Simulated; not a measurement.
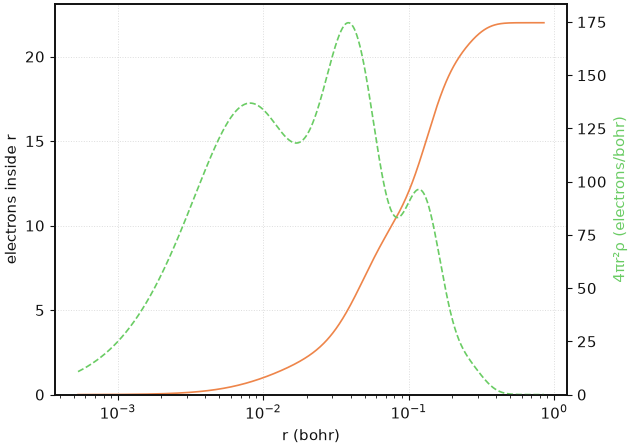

The plutonium ion Pu⁷²⁺ in the configuration [Ar] 3d2 4s2 (high spin). Method: scalar-relativistic Kohn-Sham, r2SCAN, spin-polarised, spherical densities, finite nucleus; computed with the in-house radial solver.

The plot shows the number of electrons inside radius r (solid) and the radial density 4πr²ρ (dashed).

> What does the plot show?

The count levels off at 22 electrons. Half of them lie within 0.0886 bohr, 90 % within 0.217 bohr and 99 % within 0.366 bohr. The radial density has minima at 0.0169 and 0.0838 bohr, where the count stands at 1.9 and 10.6; these part the shells that the density resolves.

Time and hardware: the run behind this needed 0.15 s of wall time on one thread (processor not recorded).
